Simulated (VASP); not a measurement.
# Band structure of 2H-WTe₂ monolayer

2H-WTe₂ monolayer, with a = 3.501 Å in the plane. The bands below were calculated in VASP with the PBE functional and spin–orbit coupling (a plane-wave cutoff of 350 eV and 12 × 12 × 1 k-points). Dots are the computed points. Zero is the top of the valence band.

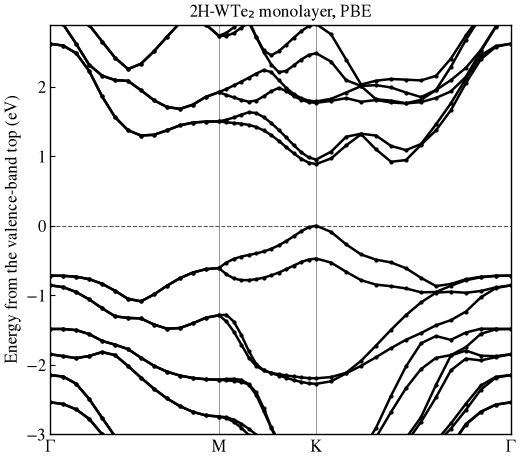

## Read from the plot

1. Where on the path does the valence band peak?
2. Where is the bottom of the conduction band?
3. Is the gap on this path direct, and how large is it?

## Answers

1. At K.
2. At K.
3. Direct, 0.89 eV.

PBE as a rule gives too small a gap, so the measured one is probably larger.

Run time: 1.9 min on 4 MPI ranks of AMD EPYC 7R43 (Zen 3), shared host (VASP, SCF and bands, PBE+D3(BJ), spin-orbit, Te2W, 3 atoms, k-mesh 12×12×1, cutoff 350 eV).
